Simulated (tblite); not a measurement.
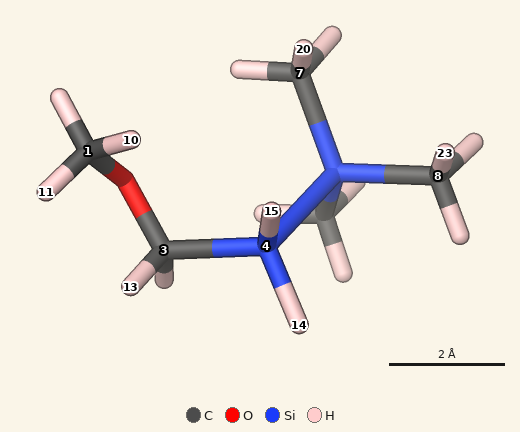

Fig. 1: The starting structure (stick view, seen at a tilt; atoms are numbered from 1 in the order of the input).

C₅H₁₆OSi₂: geometry relaxation

- system: C₅H₁₆OSi₂, SMILES COC[SiH2][Si](C)(C)C
- method: GFN2-xTB geometry optimisation, gas phase (tblite 0.8.0)

**Input file**
```
{"job": {"xc": "GFN2-xTB", "basis": "xTB", "kind": "relax"}, "charge": 0, "multiplicity": 1}
C      3.316900     0.051500     0.769400
O      2.142900    -0.759900     0.852700
C      1.735500    -1.290600    -0.405100
Si     0.574700    -0.241900    -1.467200
Si    -1.324600     0.261700    -0.203100
C     -2.076900    -1.334000     0.381300
C     -0.812800     1.340300     1.216800
C     -2.500200     1.177000    -1.321800
H      3.561800     0.405000     1.775700
H      3.120200     0.922300     0.136900
H      4.151400    -0.525800     0.385300
H      1.193800    -2.222700    -0.178800
H      2.601500    -1.578300    -0.983500
H      0.171200    -1.000400    -2.680000
H      1.238100     1.021500    -1.882100
H     -2.347500    -1.979200    -0.443200
H     -2.977400    -1.138900     0.969700
H     -1.376200    -1.889700     1.023100
H     -1.685500     1.630000     1.822000
H     -0.321000     2.255700     0.881100
H     -0.121000     0.820000     1.887400
H     -3.422100     1.438600    -0.784600
H     -2.056400     2.106500    -1.690900
H     -2.798000     0.551100    -2.186600
```

The first line tells a small driver script what to run in tblite; the rest is the geometry in Å.

Machine: 1 CPU thread, shared host.

Command:
```bash
OMP_NUM_THREADS=1 python <driver script> task.json out
```

**Log**
```
step      E/eV     max force
  0    -716.52526    1.624
  1    -716.64257    0.604
  2    -716.66804    0.337
  3    -716.68478    0.328
  4    -716.71040    0.604
  5    -716.73293    0.571
  6    -716.75064    0.319
  7    -716.76005    0.211
  8    -716.76485    0.183
  9    -716.76844    0.160
 10    -716.77192    0.149
 11    -716.77458    0.116
 12    -716.77666    0.096
 13    -716.77858    0.114
 14    -716.78058    0.093
 15    -716.78238    0.086
 16    -716.78386    0.094
 17    -716.78526    0.096
 18    -716.78676    0.106
 19    -716.78829    0.103
 20    -716.78974    0.092
 21    -716.79112    0.097
 22    -716.79243    0.076
 23    -716.79365    0.067
 24    -716.79474    0.079
 25    -716.79574    0.095
 26    -716.79671    0.090
 27    -716.79763    0.064
 28    -716.79841    0.051
 29    -716.79901    0.061
 30    -716.79944    0.050
 31    -716.79973    0.039
 32    -716.79973    0.039
 33    -716.79985    0.031
 34    -716.80018    0.025
 35    -716.80029    0.026
 36    -716.80054    0.034
 37    -716.80069    0.034
 38    -716.80085    0.030
 39    -716.80100    0.033
 40    -716.80118    0.027
 41    -716.80137    0.028
 42    -716.80158    0.031
 43    -716.80182    0.041
 44    -716.80212    0.047
 45    -716.80241    0.034
 46    -716.80264    0.036
 47    -716.80284    0.031
 48    -716.80303    0.040
 49    -716.80325    0.039
 50    -716.80346    0.032
 51    -716.80368    0.035
 52    -716.80391    0.046
 53    -716.80418    0.062
 54    -716.80449    0.054
 55    -716.80485    0.061
 56    -716.80526    0.063
 57    -716.80575    0.070
 58    -716.80631    0.090
 59    -716.80685    0.072
 60    -716.80731    0.067
 61    -716.80770    0.062
 62    -716.80808    0.059
 63    -716.80852    0.072
 64    -716.80907    0.064
 65    -716.80969    0.080
 66    -716.81023    0.064
 67    -716.81061    0.042
 68    -716.81090    0.041
 69    -716.81122    0.061
 70    -716.81163    0.077
 71    -716.81202    0.066
 72    -716.81234    0.084
 73    -716.81276    0.051
 74    -716.81355    0.051
 75    -716.81428    0.077
 76    -716.81522    0.077
 77    -716.81593    0.061
 78    -716.81655    0.053
 79    -716.81717    0.055
 80    -716.81779    0.063
 81    -716.81817    0.043
 82    -716.81832    0.029
 83    -716.81844    0.024
 84    -716.81855    0.025
 85    -716.81880    0.021
 86    -716.81894    0.030
 87    -716.81910    0.032
 88    -716.81923    0.025
 89    -716.81940    0.022
 90    -716.81954    0.023
 91    -716.81965    0.031
 92    -716.81978    0.031
 93    -716.81994    0.026
 94    -716.82015    0.028
 95    -716.82036    0.029
 96    -716.82054    0.026
 97    -716.82070    0.023
 98    -716.82084    0.021
 99    -716.82095    0.022
100    -716.82102    0.021
101    -716.82110    0.018
102    -716.82122    0.021
103    -716.82138    0.028
104    -716.82151    0.022
105    -716.82159    0.022
106    -716.82164    0.019
107    -716.82170    0.018
108    -716.82177    0.023
109    -716.82183    0.020
110    -716.82190    0.021
111    -716.82200    0.023
112    -716.82213    0.026
113    -716.82228    0.030
114    -716.82238    0.023
115    -716.82244    0.017
116    -716.82251    0.021
117    -716.82261    0.027
118    -716.82272    0.036
119    -716.82283    0.031
120    -716.82294    0.019
121    -716.82303    0.021
122    -716.82313    0.023
123    -716.82321    0.025
124    -716.82326    0.017
125    -716.82329    0.011
126    -716.82331    0.009
127    -716.82333    0.009
128    -716.82334    0.007
129    -716.82335    0.007
130    -716.82337    0.009
131    -716.82338    0.009
132    -716.82341    0.013
133    -716.82344    0.013
134    -716.82349    0.017
135    -716.82356    0.022
136    -716.82363    0.021
137    -716.82369    0.015
138    -716.82373    0.012
139    -716.82375    0.013
140    -716.82377    0.012
141    -716.82379    0.009
142    -716.82381    0.009
143    -716.82383    0.011
144    -716.82384    0.013
145    -716.82385    0.008
146    -716.82386    0.004
147    -716.82386    0.003
```

**Trajectory as extended XYZ (Å, eV, eV/Å), 9 of the 12 frames kept, from step=0 to step=147**
```
24
Properties=species:S:1:pos:R:3:forces:R:3 step=0 energy=-716.52526
C     3.3169    0.0515    0.7694   -0.9340  -0.0830   0.2040
O     2.1429   -0.7599    0.8527    0.4960   0.4200  -0.0620
C     1.7355   -1.2906   -0.4051   -0.0530  -0.5300   0.1910
Si    0.5747   -0.2419   -1.4672   -0.7380   0.7840  -0.1300
Si   -1.3246    0.2617   -0.2031    1.3020  -0.2790  -0.9290
C    -2.0769   -1.3340    0.3813   -0.3620  -0.7830   0.8710
C    -0.8128    1.3403    1.2168   -0.0010   0.6790   1.2500
C    -2.5002    1.1770   -1.3218   -1.0480   0.3000  -0.6650
H     3.5618    0.4050    1.7757   -0.2030  -0.1890  -0.0970
H     3.1202    0.9223    0.1369    0.1280  -0.0240  -0.1000
H     4.1514   -0.5258    0.3853    0.2100  -0.1030  -0.1970
H     1.1938   -2.2227   -0.1788    0.1860   0.1410   0.1210
H     2.6015   -1.5783   -0.9835    0.5370  -0.2220  -0.1540
H     0.1712   -1.0004   -2.6800    0.4030   0.0890   0.1830
H     1.2381    1.0215   -1.8821    0.0660  -0.3300  -0.0910
H    -2.3475   -1.9792   -0.4432   -0.0760  -0.1030  -0.0730
H    -2.9774   -1.1389    0.9697    0.0890  -0.2180  -0.0550
H    -1.3762   -1.8897    1.0231   -0.3220   0.1990  -0.2300
H    -1.6855    1.6300    1.8220    0.3510   0.0320  -0.1140
H    -0.3210    2.2557    0.8811   -0.1130  -0.1540   0.0920
H    -0.1210    0.8200    1.8874   -0.1360   0.1460  -0.1920
H    -3.4221    1.4386   -0.7846    0.2170   0.0100  -0.2740
H    -2.0564    2.1065   -1.6909   -0.1990  -0.2890  -0.0090
H    -2.7980    0.5511   -2.1866    0.2010   0.5070   0.4590
24
Properties=species:S:1:pos:R:3:forces:R:3 step=13 energy=-716.77858
C     3.2756    0.0586    0.7420   -0.0540  -0.0180   0.0080
O     2.1278   -0.7397    0.8064   -0.0110  -0.0430  -0.0410
C     1.7647   -1.3332   -0.4398    0.0010  -0.0230  -0.0260
Si    0.5951   -0.2095   -1.4739    0.0670  -0.0860   0.0320
Si   -1.3000    0.2684   -0.2137   -0.0220  -0.0090   0.0690
C    -2.1075   -1.3570    0.4140    0.0130   0.0320  -0.0070
C    -0.8251    1.3744    1.2759   -0.0080  -0.0080   0.0110
C    -2.5472    1.1985   -1.3318    0.0010  -0.0200   0.0490
H     3.4826    0.3783    1.7627    0.0100   0.0190  -0.0130
H     3.1322    0.9422    0.1076   -0.0180  -0.0420  -0.0160
H     4.1319   -0.5154    0.3610   -0.0120   0.0490   0.0030
H     1.2361   -2.2548   -0.1769    0.0010   0.0440   0.0210
H     2.6696   -1.6415   -0.9789   -0.0210   0.0570  -0.0070
H     0.3443   -0.9917   -2.6932    0.0210  -0.0210  -0.0620
H     1.3470    0.9643   -1.9478    0.0550  -0.0060   0.0250
H    -2.3758   -2.0039   -0.4187    0.0030   0.0380   0.0240
H    -3.0108   -1.1842    0.9958    0.0530   0.0330  -0.0300
H    -1.4146   -1.9112    1.0435   -0.0320   0.0510  -0.0170
H    -1.6764    1.6676    1.8857   -0.0110  -0.0210  -0.0500
H    -0.3352    2.2841    0.9356   -0.0370  -0.0150   0.0210
H    -0.1245    0.8531    1.9231   -0.0060  -0.0010  -0.0280
H    -3.4610    1.4641   -0.8083    0.0100  -0.0140   0.0330
H    -2.1109    2.1198   -1.7095   -0.0290  -0.0490  -0.0190
H    -2.8296    0.5883   -2.1862    0.0280   0.0520   0.0190
24
Properties=species:S:1:pos:R:3:forces:R:3 step=40 energy=-716.80118
C     3.2226    0.0676    0.7256   -0.0170  -0.0010  -0.0030
O     2.1300   -0.8032    0.7993   -0.0040  -0.0120  -0.0010
C     1.7845   -1.3859   -0.4550   -0.0100  -0.0050   0.0020
Si    0.6446   -0.2413   -1.4945    0.0070   0.0000   0.0240
Si   -1.2493    0.2741   -0.2339   -0.0140  -0.0050   0.0160
C    -2.0941   -1.3172    0.4157    0.0120   0.0090  -0.0040
C    -0.8327    1.3723    1.2764    0.0050  -0.0090  -0.0150
C    -2.5383    1.1975   -1.3052    0.0130  -0.0040   0.0030
H     3.4054    0.4273    1.7374   -0.0110   0.0030  -0.0120
H     3.0223    0.9192    0.0656   -0.0010   0.0080   0.0100
H     4.1179   -0.4537    0.3592   -0.0080   0.0170   0.0070
H     1.2489   -2.3035   -0.2007    0.0140  -0.0130  -0.0070
H     2.6989   -1.6823   -0.9842   -0.0260  -0.0050  -0.0070
H     0.4223   -0.9845   -2.7461   -0.0010  -0.0010   0.0050
H     1.4439    0.9241   -1.9121    0.0040   0.0120  -0.0110
H    -2.3823   -1.9727   -0.4020    0.0040  -0.0010   0.0180
H    -2.9917   -1.0924    0.9867    0.0170  -0.0070  -0.0080
H    -1.4241   -1.8739    1.0649   -0.0120  -0.0030  -0.0050
H    -1.7166    1.6083    1.8645    0.0180  -0.0070  -0.0090
H    -0.3824    2.3123    0.9691   -0.0010  -0.0030   0.0120
H    -0.1263    0.8663    1.9282    0.0040   0.0170  -0.0020
H    -3.4335    1.4345   -0.7370    0.0100   0.0010  -0.0050
H    -2.1392    2.1308   -1.6905   -0.0030   0.0000  -0.0050
H    -2.8425    0.5962   -2.1568    0.0020   0.0100  -0.0020
24
Properties=species:S:1:pos:R:3:forces:R:3 step=53 energy=-716.80418
C     3.1829    0.0755    0.7318   -0.0170   0.0000  -0.0010
O     2.1356   -0.8494    0.7988   -0.0140  -0.0050   0.0080
C     1.7808   -1.4031   -0.4643   -0.0120   0.0010   0.0020
Si    0.6464   -0.2399   -1.4877   -0.0090   0.0040  -0.0340
Si   -1.2445    0.2714   -0.2244    0.0440   0.0020  -0.0440
C    -2.0811   -1.3233    0.4231   -0.0040   0.0000   0.0060
C    -0.8121    1.3757    1.2749   -0.0030   0.0010   0.0070
C    -2.5179    1.2024   -1.3070   -0.0090   0.0040   0.0040
H     3.3413    0.4379    1.7465    0.0130   0.0030  -0.0070
H     2.9396    0.9195    0.0771    0.0020   0.0150   0.0070
H     4.1053   -0.3958    0.3654   -0.0140   0.0090  -0.0010
H     1.2359   -2.3171   -0.2182    0.0120  -0.0270  -0.0280
H     2.6858   -1.7024   -1.0081    0.0070   0.0060   0.0250
H     0.4102   -0.9841   -2.7364    0.0020   0.0000  -0.0010
H     1.4398    0.9254   -1.9244   -0.0030  -0.0230   0.0120
H    -2.3653   -1.9822   -0.3927    0.0020   0.0060  -0.0080
H    -2.9798   -1.1032    0.9925   -0.0140   0.0010   0.0100
H    -1.4112   -1.8780    1.0733    0.0110   0.0040   0.0070
H    -1.6885    1.5961    1.8785    0.0010   0.0090   0.0170
H    -0.3844    2.3234    0.9592   -0.0050  -0.0010   0.0010
H    -0.0847    0.8848    1.9147    0.0020  -0.0020  -0.0010
H    -3.4158    1.4466   -0.7468   -0.0070   0.0030   0.0040
H    -2.1093    2.1335   -1.6885    0.0050  -0.0090   0.0040
H    -2.8207    0.6062   -2.1627    0.0100  -0.0010   0.0080
24
Properties=species:S:1:pos:R:3:forces:R:3 step=80 energy=-716.81779
C     2.9255    0.1195    0.7989    0.0010   0.0140   0.0130
O     2.0263   -0.9517    0.7725   -0.0020  -0.0050   0.0160
C     1.7876   -1.4606   -0.5350    0.0170   0.0020   0.0090
Si    0.6551   -0.3148   -1.5769   -0.0350   0.0500   0.0140
Si   -1.1608    0.2700   -0.2306    0.0290   0.0120  -0.0450
C    -2.0087   -1.2982    0.4634   -0.0100  -0.0130   0.0060
C    -0.7009    1.3783    1.2610    0.0000  -0.0020   0.0010
C    -2.4371    1.2232   -1.2897   -0.0180   0.0040   0.0030
H     3.0835    0.3698    1.8470   -0.0070  -0.0010   0.0070
H     2.5330    0.9973    0.2722   -0.0020  -0.0030  -0.0040
H     3.8869   -0.1572    0.3468   -0.0020  -0.0060  -0.0090
H     1.2963   -2.4206   -0.3686   -0.0110  -0.0160  -0.0150
H     2.7459   -1.6696   -1.0258    0.0330  -0.0070  -0.0220
H     0.3589   -1.0789   -2.8010    0.0070  -0.0080   0.0340
H     1.4696    0.8123   -2.0722   -0.0030  -0.0130   0.0050
H    -2.2966   -1.9817   -0.3301   -0.0030   0.0010  -0.0240
H    -2.9067   -1.0545    1.0242   -0.0180   0.0060   0.0140
H    -1.3435   -1.8364    1.1317    0.0230   0.0060   0.0060
H    -1.5508    1.5139    1.9252   -0.0020   0.0130   0.0040
H    -0.3710    2.3655    0.9489    0.0070  -0.0100  -0.0210
H     0.0993    0.9322    1.8435    0.0020  -0.0170  -0.0040
H    -3.3251    1.4719   -0.7162   -0.0080   0.0060  -0.0010
H    -2.0227    2.1533   -1.6681   -0.0030  -0.0180   0.0030
H    -2.7557    0.6367   -2.1465    0.0040   0.0060   0.0100
24
Properties=species:S:1:pos:R:3:forces:R:3 step=93 energy=-716.81994
C     2.9116    0.1176    0.8114    0.0000   0.0090   0.0160
O     2.0294   -0.9671    0.7743    0.0070  -0.0090   0.0100
C     1.7973   -1.4581   -0.5406    0.0060  -0.0010   0.0040
Si    0.6589   -0.3076   -1.5741   -0.0100  -0.0230  -0.0040
Si   -1.1625    0.2736   -0.2381   -0.0230  -0.0090   0.0070
C    -2.0074   -1.2948    0.4631    0.0050   0.0010  -0.0040
C    -0.6902    1.3763    1.2530    0.0040  -0.0070  -0.0140
C    -2.4465    1.2265   -1.2883   -0.0020  -0.0020   0.0090
H     3.0674    0.3578    1.8616    0.0030   0.0060   0.0240
H     2.5025    0.9945    0.2962    0.0010   0.0040  -0.0110
H     3.8759   -0.1386    0.3532   -0.0050  -0.0020  -0.0060
H     1.3081   -2.4229   -0.3914    0.0100   0.0040  -0.0100
H     2.7599   -1.6554   -1.0310   -0.0090  -0.0020  -0.0110
H     0.3529   -1.1021   -2.7753    0.0020   0.0160  -0.0070
H     1.4736    0.8092   -2.0910   -0.0110  -0.0120   0.0070
H    -2.2976   -1.9798   -0.3289   -0.0010   0.0070  -0.0010
H    -2.9027   -1.0527    1.0305    0.0110  -0.0010  -0.0060
H    -1.3332   -1.8282    1.1272   -0.0020   0.0000  -0.0030
H    -1.5358    1.5274    1.9197    0.0120   0.0140  -0.0110
H    -0.3446    2.3555    0.9327    0.0070  -0.0010   0.0120
H     0.1048    0.9163    1.8322   -0.0050   0.0040   0.0040
H    -3.3314    1.4785   -0.7115   -0.0020   0.0000   0.0110
H    -2.0312    2.1551   -1.6686   -0.0070  -0.0080  -0.0150
H    -2.7710    0.6387   -2.1416    0.0070   0.0100  -0.0030
24
Properties=species:S:1:pos:R:3:forces:R:3 step=106 energy=-716.82164
C     2.8921    0.1170    0.8331   -0.0040   0.0010   0.0000
O     2.0366   -0.9883    0.7766   -0.0190   0.0000   0.0020
C     1.8101   -1.4607   -0.5460    0.0020   0.0060  -0.0040
Si    0.6514   -0.3223   -1.5735    0.0070   0.0050   0.0020
Si   -1.1678    0.2779   -0.2447    0.0090  -0.0050  -0.0010
C    -2.0038   -1.2905    0.4607   -0.0050  -0.0110   0.0040
C    -0.6696    1.3790    1.2380    0.0020   0.0040   0.0030
C    -2.4603    1.2303   -1.2841    0.0000   0.0000  -0.0010
H     3.0425    0.3424    1.8881    0.0020   0.0010  -0.0030
H     2.4621    0.9921    0.3315   -0.0030   0.0040  -0.0020
H     3.8611   -0.1083    0.3688    0.0050  -0.0010   0.0030
H     1.3445   -2.4391   -0.4122    0.0010   0.0050  -0.0070
H     2.7747   -1.6270   -1.0437    0.0050  -0.0110  -0.0050
H     0.3456   -1.1146   -2.7751   -0.0020  -0.0080  -0.0060
H     1.4604    0.7943   -2.0977    0.0030   0.0080   0.0050
H    -2.3007   -1.9713   -0.3320   -0.0070  -0.0070  -0.0030
H    -2.8930   -1.0539    1.0387   -0.0040   0.0040   0.0040
H    -1.3210   -1.8252    1.1143    0.0010  -0.0090   0.0040
H    -1.5122    1.5676    1.8981   -0.0040   0.0080  -0.0030
H    -0.2867    2.3427    0.9135    0.0070   0.0030  -0.0030
H     0.1046    0.8963    1.8265   -0.0010   0.0010   0.0090
H    -3.3379    1.4859   -0.6973    0.0030  -0.0010   0.0040
H    -2.0492    2.1559   -1.6756    0.0020   0.0000  -0.0020
H    -2.7952    0.6398   -2.1315    0.0000  -0.0010   0.0000
24
Properties=species:S:1:pos:R:3:forces:R:3 step=133 energy=-716.82344
C     2.8592    0.1171    0.8486    0.0000  -0.0010  -0.0030
O     2.0224   -1.0009    0.7662   -0.0070  -0.0050   0.0000
C     1.8222   -1.4581   -0.5661   -0.0050   0.0030  -0.0030
Si    0.6555   -0.3212   -1.5850   -0.0010   0.0070   0.0080
Si   -1.1585    0.2629   -0.2402    0.0080   0.0000  -0.0060
C    -2.0043   -1.2995    0.4694    0.0030   0.0030   0.0000
C    -0.6474    1.3860    1.2222   -0.0010  -0.0020   0.0000
C    -2.4582    1.2175   -1.2686   -0.0010  -0.0020  -0.0010
H     2.9910    0.3343    1.9078   -0.0030  -0.0070  -0.0050
H     2.4229    0.9907    0.3499    0.0010   0.0030  -0.0030
H     3.8381   -0.0890    0.3964    0.0100   0.0060   0.0030
H     1.3705   -2.4454   -0.4531   -0.0030  -0.0020  -0.0010
H     2.7949   -1.6033   -1.0548    0.0030   0.0010   0.0060
H     0.3550   -1.1041   -2.7942    0.0000   0.0000  -0.0040
H     1.4549    0.8099   -2.0946   -0.0030  -0.0050   0.0010
H    -2.3320   -1.9645   -0.3251    0.0000  -0.0010   0.0040
H    -2.8768   -1.0510    1.0679    0.0040  -0.0010   0.0050
H    -1.3194   -1.8561    1.1024    0.0010   0.0010   0.0010
H    -1.5009    1.6607    1.8363   -0.0120   0.0010   0.0050
H    -0.1880    2.3068    0.8733    0.0040   0.0070   0.0000
H     0.0690    0.8824    1.8635    0.0040  -0.0090   0.0040
H    -3.3224    1.4872   -0.6686   -0.0010   0.0010   0.0010
H    -2.0446    2.1354   -1.6754   -0.0020  -0.0040  -0.0060
H    -2.8145    0.6220   -2.1036    0.0020   0.0040  -0.0050
24
Properties=species:S:1:pos:R:3:forces:R:3 step=147 energy=-716.82386
C     2.8502    0.1144    0.8482    0.0010   0.0000   0.0010
O     2.0142   -1.0041    0.7602    0.0010   0.0020  -0.0020
C     1.8200   -1.4583   -0.5742    0.0000   0.0000   0.0000
Si    0.6568   -0.3159   -1.5904    0.0010  -0.0020  -0.0010
Si   -1.1555    0.2647   -0.2428   -0.0020   0.0010   0.0000
C    -1.9942   -1.2953    0.4802    0.0000  -0.0020   0.0000
C    -0.6502    1.3834    1.2251    0.0010   0.0020   0.0020
C    -2.4558    1.2143   -1.2754   -0.0010   0.0010  -0.0010
H     2.9687    0.3346    1.9082    0.0000  -0.0030   0.0010
H     2.4199    0.9866    0.3417    0.0010  -0.0020   0.0010
H     3.8353   -0.0917    0.4092   -0.0020  -0.0020   0.0020
H     1.3675   -2.4459   -0.4662   -0.0010   0.0010   0.0000
H     2.7954   -1.6025   -1.0578   -0.0020   0.0020  -0.0010
H     0.3557   -1.0909   -2.8047    0.0010  -0.0010   0.0000
H     1.4589    0.8158   -2.0937   -0.0010   0.0010  -0.0020
H    -2.3361   -1.9628   -0.3060    0.0000  -0.0010  -0.0020
H    -2.8560   -1.0437    1.0928    0.0010   0.0010   0.0010
H    -1.3001   -1.8507    1.1041    0.0030  -0.0010   0.0000
H    -1.5097    1.6696    1.8259    0.0000   0.0000   0.0000
H    -0.1711    2.2978    0.8855   -0.0010   0.0010   0.0000
H     0.0482    0.8671    1.8767    0.0010   0.0030   0.0010
H    -3.3190    1.4889   -0.6761    0.0000   0.0000  -0.0010
H    -2.0415    2.1290   -1.6887    0.0000   0.0000   0.0000
H    -2.8133    0.6152   -2.1073    0.0010  -0.0020   0.0010
```

**Key numbers**

| quantity | value |
| --- | --- |
| outcome | converged |
| total energy | −716.8239 eV |
| wall time | 2.4 s |
| peak memory | 0.19 GiB |

Hardware: one thread of Arm Neoverse N1. The machine was shared with other jobs.
